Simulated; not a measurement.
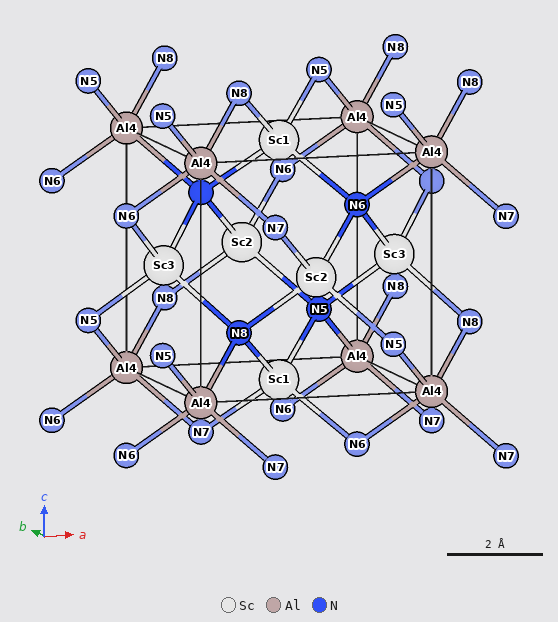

*The input geometry (ball-and-stick view of the cell of the calculation, seen slightly off an axis; neighbours outside the cell are drawn fainter; atoms are numbered from 1 in the order of the input). An atom can appear more than once, as a periodic image.*

# Run report: Sc₃AlN₄, geometry relaxation (part 1 of 2)

Sc₃AlN₄ (P-43m, 8 atoms in the cell), computed with DFT PBEsol, scalar-relativistic, plane waves, PAW, no spin polarisation.

Figures and captions count atoms from 1; the log counts them from 0 in places.

What the program printed
```
Engine: dft, x86_64-unknown-linux-gnu
Pseudopotentials: kind: paw
Pseudopotential: Sc, paw, valence charge 11, recommended cutoff 420 eV (normal), Sc.paw
Pseudopotential: Al, paw, valence charge 3, recommended cutoff 420 eV (normal), Al.paw
Pseudopotential: N, paw, valence charge 5, recommended cutoff 420 eV (normal), N.paw
Functional definition: PBEsol
  exchange = pbesol_x
  correlation = pbesol_c
Crystal: 8 atoms, lattice volume = 135.783 Å³
Basis set: ecut = 420 eV, 2601 PW (Γ), exchange–correlation on 72×72×72 points (8 copies of the dense FFT grid, shifted against one another)
Bands: 36, of which v1, the nominal top of the filled ones, is band 28 counted from 1 (27 counted from 0)
Symmetry: 24 space group operations
Space group: P-43m (ITA 215), of the structure as read, at distance tolerance 5.1e-5 Å
k-points: 10 of 64 (time reversal used)
Non-local potential: Sc, projectors of the file, l = 0: 3, l = 1: 2, l = 2: 3, l = 3: 1
Non-local potential: Al, projectors of the file, l = 0: 2, l = 1: 2, l = 2: 1
Non-local potential: N, projectors of the file, l = 0: 2, l = 1: 2, l = 2: 1
PAW form: soft (Blöchl's): semilocal exchange-correlation on the pseudo side does not see the compensation charge
PAW frozen core: Sc, regenerated for the run's functional, and the local potential with it (the file was generated under x = pbe(κ = 0.804, μ = 0.2195149727645171), c = pbe(β = 0.06672455060314922))
PAW frozen core: Al, regenerated for the run's functional, and the local potential with it (the file was generated under x = pbe(κ = 0.804, μ = 0.2195149727645171), c = pbe(β = 0.06672455060314922))
PAW frozen core: N, regenerated for the run's functional, and the local potential with it (the file was generated under x = pbe(κ = 0.804, μ = 0.2195149727645171), c = pbe(β = 0.06672455060314922))
PAW one-centre angular grid: Sc, 590 points (default); XC on 64 Gauss nodes
PAW one-centre angular grid: Al, 110 points (default); XC on 64 Gauss nodes
PAW one-centre angular grid: N, 110 points (default); XC on 64 Gauss nodes
Initial density: superposition of atomic densities (neutral atoms: chi_scale 0, normalization atom), corrected by the library's trained network
Initial wavefunctions: pseudopotential atomic-orbital guess
Functional: x = pbesol(κ = 0.804, μ = 0.12345679012345678), c = pbesol(β = 0.046)
SCF iter   1: F=—  HF=-8382.302248 eV  |F-HF|=—  |Δ(HF+E_count)|=         —  Δρ=9.15e-3  dr2=1.23e-1  ethr=1.77e-3  ⟨swp⟩=5.2  Hψ=1492  notcnv=0
preconditioner: auto → Resta (q_TF=auto, 2.354 Å⁻¹)  ε∞=6.9  [insulator: Δε(μ)=1.705 eV  Ē_g=7.406 eV  σ=0.100 eV  W_gap=1.00  n_scr=26 (ndim 8)  ℏωp=18.0 eV  f_vac=0.000  D(μ)=0.00/eV (n_scr^D=0)  ε∞_Penn≈6.9]
SCF iter   2: F=—  HF=-8382.275954 eV  |F-HF|=—  |Δ(HF+E_count)|=   2.63e-2  Δρ=3.08e-3  dr2=1.60e-2  ethr=2.20e-4  ⟨swp⟩=2.0  Hψ=596  notcnv=0  defer=8
SCF iter   3: F=—  HF=-8382.272727 eV  |F-HF|=—  |Δ(HF+E_count)|=   3.23e-3  Δρ=1.15e-3  dr2=2.28e-3  ethr=2.86e-5  ⟨swp⟩=2.0  Hψ=440  notcnv=0  defer=8
SCF iter   4: F=—  HF=-8382.272236 eV  |F-HF|=—  |Δ(HF+E_count)|=   4.91e-4  Δρ=3.99e-4  dr2=3.08e-4  ethr=4.06e-6  ⟨swp⟩=2.4  Hψ=465  notcnv=0  defer=8
SCF iter   5: F=—  HF=-8382.272204 eV  |F-HF|=—  |Δ(HF+E_count)|=   3.25e-5  Δρ=7.15e-5  dr2=1.29e-5  ethr=5.50e-7  ⟨swp⟩=2.1  Hψ=440  notcnv=0  defer=8
SCF iter   6: F=—  HF=-8382.272075 eV  |F-HF|=—  |Δ(HF+E_count)|=   1.29e-4  Δρ=1.53e-5  dr2=3.99e-7  ethr=2.30e-8  ⟨swp⟩=2.2  Hψ=477  notcnv=0  defer=23
SCF iter   7: F=-8382.272075 eV  HF=-8382.272075 eV  |F-HF|=2.30e-9  |Δ(HF+E_count)|=   1.65e-7  Δρ=2.32e-6  dr2=1.17e-8  ethr=1.79e-10  ⟨swp⟩=9.5  Hψ=1492  notcnv=0
SCF 1 converged in 7 iterations: F = -8382.272075 eV  dr2 = 1.17e-8
  greatest PAW one-centre occupation: 0.998 electrons in one spin orbital (limit 2), on the Sc atom at site 1 (counted from 0), in its partial waves of l = 0
relax step   1: F+E_penalty+E_count = -8382.27207475 eV  Δ(F+E_penalty+E_count) = +0.000e0 eV  max|allowed force component| = 1.501e-1 eV/Å  Δτ_max = 0.0000 Å  P = -23.717 GPa  Ω = 135.783 Å³  (7 SCF iters, dr2 threshold 1.00e-7 eV, accepted)
Crystal: 8 atoms, lattice volume = 116.873 Å³
Basis set: ecut = 420 eV, 2301 PW (Γ), exchange–correlation on 72×72×72 points (8 copies of the dense FFT grid, shifted against one another)
Initial density: handed on by an earlier stage of this run
Initial wavefunctions: those handed on with the density
iter 1 solved again at ethr=1.04e-3 eV; its pass at ethr=3.10e-3 eV (dr2=5.83e-1 eV) is discarded
SCF iter   1: F=—  HF=-8384.674255 eV  |F-HF|=—  |Δ(HF+E_count)|=         —  Δρ=1.92e-2  dr2=5.83e-1  ethr=1.04e-3  ⟨swp⟩=1.0  Hψ=1926  notcnv=0
preconditioner: auto → Resta (q_TF=auto, 2.413 Å⁻¹)  ε∞=6.6  [insulator: Δε(μ)=2.543 eV  Ē_g=8.229 eV  σ=0.100 eV  W_gap=1.00  n_scr=26 (ndim 8)  ℏωp=19.4 eV  f_vac=0.000  D(μ)=0.00/eV (n_scr^D=0)  ε∞_Penn≈6.6]
SCF iter   2: F=—  HF=-8384.545615 eV  |F-HF|=—  |Δ(HF+E_count)|=   1.29e-1  Δρ=6.87e-3  dr2=8.56e-2  ethr=1.04e-3  ⟨swp⟩=2.0  Hψ=596  notcnv=0
SCF iter   3: F=—  HF=-8384.531059 eV  |F-HF|=—  |Δ(HF+E_count)|=   1.46e-2  Δρ=3.30e-3  dr2=2.21e-2  ethr=1.53e-4  ⟨swp⟩=2.0  Hψ=544  notcnv=0
SCF iter   4: F=—  HF=-8384.527614 eV  |F-HF|=—  |Δ(HF+E_count)|=   3.45e-3  Δρ=1.08e-3  dr2=1.36e-3  ethr=3.95e-5  ⟨swp⟩=2.0  Hψ=476  notcnv=0
SCF iter   5: F=—  HF=-8384.527965 eV  |F-HF|=—  |Δ(HF+E_count)|=   3.51e-4  Δρ=2.03e-4  dr2=7.11e-5  ethr=2.42e-6  ⟨swp⟩=2.1  Hψ=521  notcnv=0
SCF iter   6: F=—  HF=-8384.528006 eV  |F-HF|=—  |Δ(HF+E_count)|=   4.00e-5  Δρ=3.55e-5  dr2=1.60e-6  ethr=1.27e-7  ⟨swp⟩=2.0  Hψ=480  notcnv=0
SCF iter   7: F=-8384.528006 eV  HF=-8384.528006 eV  |F-HF|=9.24e-9  |Δ(HF+E_count)|=   1.03e-7  Δρ=5.51e-6  dr2=2.88e-8  ethr=1.43e-9  ⟨swp⟩=6.4  Hψ=1464  notcnv=0
SCF 2 converged in 7 iterations: F = -8384.528006 eV  dr2 = 2.88e-8
  greatest PAW one-centre occupation: 0.998 electrons in one spin orbital (limit 2), on the Sc atom at site 0 (counted from 0), in its partial waves of l = 0
relax step   2: F+E_penalty+E_count = -8384.52800562 eV  Δ(F+E_penalty+E_count) = -2.256e0 eV  max|allowed force component| = 3.794e-1 eV/Å  Δτ_max = 0.0028 Å  P = -12.157 GPa  Ω = 116.873 Å³  energy of the carried Pulay correction = +3.519e-2 eV  (7 SCF iters, dr2 threshold 8.00e-7 eV, accepted)
Crystal: 8 atoms, lattice volume = 100.598 Å³
Basis set: ecut = 420 eV, 1935 PW (Γ), exchange–correlation on 72×72×72 points (8 copies of the dense FFT grid, shifted against one another)
iter 1 solved again at ethr=1.67e-3 eV; its pass at ethr=3.10e-3 eV (dr2=9.38e-1 eV) is discarded
SCF iter   1: F=—  HF=-8385.151490 eV  |F-HF|=—  |Δ(HF+E_count)|=         —  Δρ=2.80e-2  dr2=9.39e-1  ethr=1.67e-3  ⟨swp⟩=1.0  Hψ=1963  notcnv=0
preconditioner: auto → Resta (q_TF=auto, 2.475 Å⁻¹)  ε∞=3.5  [insulator: Δε(μ)=2.752 eV  Ē_g=16.480 eV  σ=0.100 eV  W_gap=1.00  n_scr=26 (ndim 8)  ℏωp=26.2 eV  f_vac=0.000  D(μ)=0.00/eV (n_scr^D=0)  ε∞_Penn≈3.5]
SCF iter   2: F=—  HF=-8384.952831 eV  |F-HF|=—  |Δ(HF+E_count)|=   1.99e-1  Δρ=1.05e-2  dr2=1.03e-1  ethr=1.67e-3  ⟨swp⟩=2.3  Hψ=603  notcnv=0
SCF iter   3: F=—  HF=-8384.932852 eV  |F-HF|=—  |Δ(HF+E_count)|=   2.00e-2  Δρ=4.08e-3  dr2=1.80e-2  ethr=1.83e-4  ⟨swp⟩=2.1  Hψ=555  notcnv=0
SCF iter   4: F=—  HF=-8384.930569 eV  |F-HF|=—  |Δ(HF+E_count)|=   2.28e-3  Δρ=1.15e-3  dr2=1.57e-3  ethr=3.21e-5  ⟨swp⟩=2.0  Hψ=560  notcnv=0
SCF iter   5: F=—  HF=-8384.930643 eV  |F-HF|=—  |Δ(HF+E_count)|=   7.43e-5  Δρ=2.00e-4  dr2=4.66e-5  ethr=2.81e-6  ⟨swp⟩=2.3  Hψ=579  notcnv=0
SCF iter   6: F=—  HF=-8384.930670 eV  |F-HF|=—  |Δ(HF+E_count)|=   2.76e-5  Δρ=3.21e-5  dr2=9.20e-7  ethr=8.33e-8  ⟨swp⟩=2.4  Hψ=487  notcnv=0
SCF iter   7: F=-8384.930671 eV  HF=-8384.930671 eV  |F-HF|=1.48e-9  |Δ(HF+E_count)|=   6.63e-7  Δρ=5.06e-6  dr2=2.20e-8  ethr=1.43e-9  ⟨swp⟩=6.9  Hψ=1410  notcnv=0
SCF 3 converged in 7 iterations: F = -8384.930671 eV  dr2 = 2.20e-8
relax step   3: F+E_penalty+E_count = -8384.93067108 eV  Δ(F+E_penalty+E_count) = -4.027e-1 eV  max|allowed force component| = 3.056e-1 eV/Å  Δτ_max = 0.0880 Å  P = +8.793 GPa  Ω = 100.598 Å³  energy of the carried Pulay correction = +7.001e-2 eV  (7 SCF iters, dr2 threshold 8.00e-7 eV, accepted)
Crystal: 8 atoms, lattice volume = 106.860 Å³
Basis set: ecut = 420 eV, 2103 PW (Γ), exchange–correlation on 72×72×72 points (8 copies of the dense FFT grid, shifted against one another)
iter 1 solved again at ethr=3.69e-4 eV; its pass at ethr=3.10e-3 eV (dr2=2.06e-1 eV) is discarded
SCF iter   1: F=—  HF=-8385.123327 eV  |F-HF|=—  |Δ(HF+E_count)|=         —  Δρ=1.24e-2  dr2=2.07e-1  ethr=3.69e-4  ⟨swp⟩=1.0  Hψ=2007  notcnv=0
preconditioner: auto → Resta (q_TF=auto, 2.450 Å⁻¹)  ε∞=6.9  [insulator: Δε(μ)=2.351 eV  Ē_g=8.342 eV  σ=0.100 eV  W_gap=1.00  n_scr=26 (ndim 8)  ℏωp=20.3 eV  f_vac=0.000  D(μ)=0.00/eV (n_scr^D=0)  ε∞_Penn≈6.9]
SCF iter   2: F=—  HF=-8385.080294 eV  |F-HF|=—  |Δ(HF+E_count)|=   4.30e-2  Δρ=3.99e-3  dr2=1.50e-2  ethr=3.69e-4  ⟨swp⟩=2.0  Hψ=595  notcnv=0
SCF iter   3: F=—  HF=-8385.077665 eV  |F-HF|=—  |Δ(HF+E_count)|=   2.63e-3  Δρ=1.86e-3  dr2=4.54e-3  ethr=2.67e-5  ⟨swp⟩=2.0  Hψ=476  notcnv=0
SCF iter   4: F=—  HF=-8385.077252 eV  |F-HF|=—  |Δ(HF+E_count)|=   4.13e-4  Δρ=7.58e-4  dr2=8.79e-4  ethr=8.10e-6  ⟨swp⟩=1.0  Hψ=360  notcnv=0
SCF iter   5: F=—  HF=-8385.077190 eV  |F-HF|=—  |Δ(HF+E_count)|=   6.18e-5  Δρ=1.39e-4  dr2=3.00e-5  ethr=1.57e-6  ⟨swp⟩=3.0  Hψ=673  notcnv=0
SCF iter   6: F=—  HF=-8385.077184 eV  |F-HF|=—  |Δ(HF+E_count)|=   6.85e-6  Δρ=2.19e-5  dr2=5.75e-7  ethr=1.43e-9  ⟨swp⟩=4.5  Hψ=1711  notcnv=0
SCF iter   7: F=-8385.077184 eV  HF=-8385.077184 eV  |F-HF|=1.40e-9  |Δ(HF+E_count)|=   1.51e-7  Δρ=2.81e-6  dr2=1.32e-8  ethr=1.03e-9  ⟨swp⟩=1.9  Hψ=1166  notcnv=0
SCF 4 converged in 7 iterations: F = -8385.077184 eV  dr2 = 1.32e-8
  greatest PAW one-centre occupation: 0.998 electrons in one spin orbital (limit 2), on the Sc atom at site 2 (counted from 0), in its partial waves of l = 0
relax step   4: F+E_penalty+E_count = -8385.07718376 eV  Δ(F+E_penalty+E_count) = -1.465e-1 eV  max|allowed force component| = 8.040e-2 eV/Å  Δτ_max = 0.0376 Å  P = -1.269 GPa  Ω = 106.860 Å³  energy of the carried Pulay correction = +5.606e-2 eV  (7 SCF iters, dr2 threshold 8.00e-7 eV, accepted)
Crystal: 8 atoms, lattice volume = 105.991 Å³
iter 1 solved again at ethr=1.11e-5 eV; its pass at ethr=3.10e-3 eV (dr2=6.21e-3 eV) is discarded
SCF iter   1: F=—  HF=-8385.086273 eV  |F-HF|=—  |Δ(HF+E_count)|=         —  Δρ=2.00e-3  dr2=5.89e-3  ethr=1.11e-5  ⟨swp⟩=1.1  Hψ=1564  notcnv=0
preconditioner: auto → Resta (q_TF=auto, 2.453 Å⁻¹)  ε∞=6.8  [insulator: Δε(μ)=2.478 eV  Ē_g=8.488 eV  σ=0.100 eV  W_gap=1.00  n_scr=26 (ndim 8)  ℏωp=20.4 eV  f_vac=0.000  D(μ)=0.00/eV (n_scr^D=0)  ε∞_Penn≈6.8]
SCF iter   2: F=—  HF=-8385.085051 eV  |F-HF|=—  |Δ(HF+E_count)|=   1.22e-3  Δρ=6.86e-4  dr2=4.60e-4  ethr=1.05e-5  ⟨swp⟩=2.0  Hψ=517  notcnv=0
SCF iter   3: F=—  HF=-8385.084957 eV  |F-HF|=—  |Δ(HF+E_count)|=   9.38e-5  Δρ=3.10e-4  dr2=1.46e-4  ethr=8.21e-7  ⟨swp⟩=2.0  Hψ=480  notcnv=0
SCF iter   4: F=—  HF=-8385.084934 eV  |F-HF|=—  |Δ(HF+E_count)|=   2.35e-5  Δρ=1.23e-4  dr2=2.56e-5  ethr=2.60e-7  ⟨swp⟩=1.9  Hψ=457  notcnv=0
SCF iter   5: F=—  HF=-8385.084930 eV  |F-HF|=—  |Δ(HF+E_count)|=   3.80e-6  Δρ=2.33e-5  dr2=1.01e-6  ethr=4.57e-8  ⟨swp⟩=2.6  Hψ=592  notcnv=0
SCF iter   6: F=-8385.084930 eV  HF=-8385.084930 eV  |F-HF|=1.22e-9  |Δ(HF+E_count)|=   3.97e-8  Δρ=3.24e-6  dr2=1.56e-8  ethr=1.43e-9  ⟨swp⟩=5.6  Hψ=1360  notcnv=0
SCF 5 converged in 6 iterations: F = -8385.084930 eV  dr2 = 1.56e-8
relax step   5: F+E_penalty+E_count = -8385.08493003 eV  Δ(F+E_penalty+E_count) = -7.746e-3 eV  max|allowed force component| = 1.575e-2 eV/Å  Δτ_max = 0.0100 Å  P = -0.102 GPa  Ω = 105.991 Å³  energy of the carried Pulay correction = +5.795e-2 eV  (6 SCF iters, dr2 threshold 8.00e-7 eV, accepted)
Basis set: ecut = 420 eV, 2103 PW (Γ), exchange–correlation on 64×64×64 points (8 copies of the dense FFT grid, shifted against one another)
Initial wavefunctions: pseudopotential atomic-orbital guess (no wavefunctions were taken with the density)
iter 1 solved again at ethr=1.45e-7 eV; its pass at ethr=3.10e-3 eV (dr2=8.10e-5 eV) is discarded
SCF iter   1: F=—  HF=-8385.065778 eV  |F-HF|=—  |Δ(HF+E_count)|=         —  Δρ=5.70e-4  dr2=4.54e-5  ethr=1.45e-7  ⟨swp⟩=2.9  Hψ=2279  notcnv=0
preconditioner: auto → Resta (q_TF=auto, 2.453 Å⁻¹)  ε∞=6.8  [insulator: Δε(μ)=2.457 eV  Ē_g=8.467 eV  σ=0.100 eV  W_gap=1.00  n_scr=26 (ndim 8)  ℏωp=20.4 eV  f_vac=0.000  D(μ)=0.00/eV (n_scr^D=0)  ε∞_Penn≈6.8]
SCF iter   2: F=—  HF=-8385.065643 eV  |F-HF|=—  |Δ(HF+E_count)|=   1.36e-4  Δρ=2.90e-4  dr2=1.47e-5  ethr=8.12e-8  ⟨swp⟩=2.0  Hψ=520  notcnv=0
SCF iter   3: F=—  HF=-8385.065665 eV  |F-HF|=—  |Δ(HF+E_count)|=   2.25e-5  Δρ=1.08e-4  dr2=1.55e-6  ethr=2.63e-8  ⟨swp⟩=2.0  Hψ=473  notcnv=0
SCF iter   4: F=—  HF=-8385.065668 eV  |F-HF|=—  |Δ(HF+E_count)|=   2.95e-6  Δρ=4.52e-6  dr2=7.03e-9  ethr=1.43e-11  ⟨swp⟩=4.2  Hψ=1596  notcnv=0
SCF iter   5: F=-8385.065668 eV  HF=-8385.065668 eV  |F-HF|=6.00e-11  |Δ(HF+E_count)|=   8.36e-9  Δρ=5.15e-7  dr2=2.34e-10  ethr=1.26e-11  ⟨swp⟩=2.0  Hψ=1082  notcnv=0
SCF 6 converged in 5 iterations: F = -8385.065668 eV  dr2 = 2.34e-10
relax step   6: F+E_penalty+E_count = -8385.06566806 eV  Δ(F+E_penalty+E_count) = +1.926e-2 eV  max|allowed force component| = 1.625e-2 eV/Å  Δτ_max = 0.0000 Å  P = -0.443 GPa  Ω = 105.991 Å³  stress off target by 4.43e-1 GPa  SCF on the basis re-selected at this cell (its energy is not comparable with the rows above)  (5 SCF iters)
```

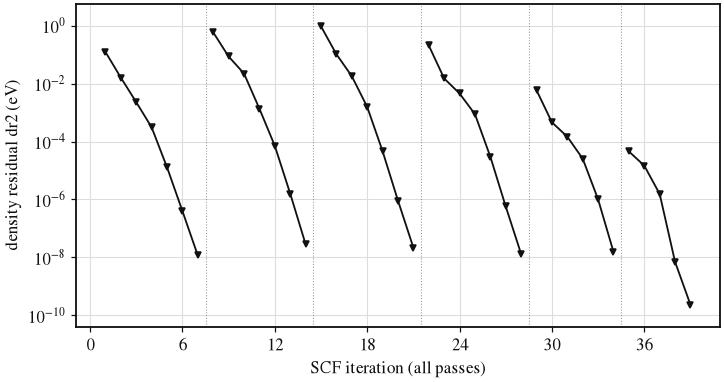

*Convergence of the self-consistent field: density residual dr2 against the SCF iteration. The dotted lines part the SCF passes of the relaxation: geometry steps, rejected trials and re-solves on a re-selected basis.*

The 6 passes take 5 to 7 iterations each, 39 in all.

Timing: the PBEsol cell relaxation behind this (8 atoms in its input) took 11 s (wall time) on 4 threads of Intel Xeon Platinum 8488C (Sapphire Rapids), with a peak memory of 0.49 GiB. The command was `dft run input.yaml --threads 4 --pin off --max-ram 12288MiB --backend cpu --events-out ev --progress --plain --runs-dir out`. The host was shared with other jobs. The program was a development build.
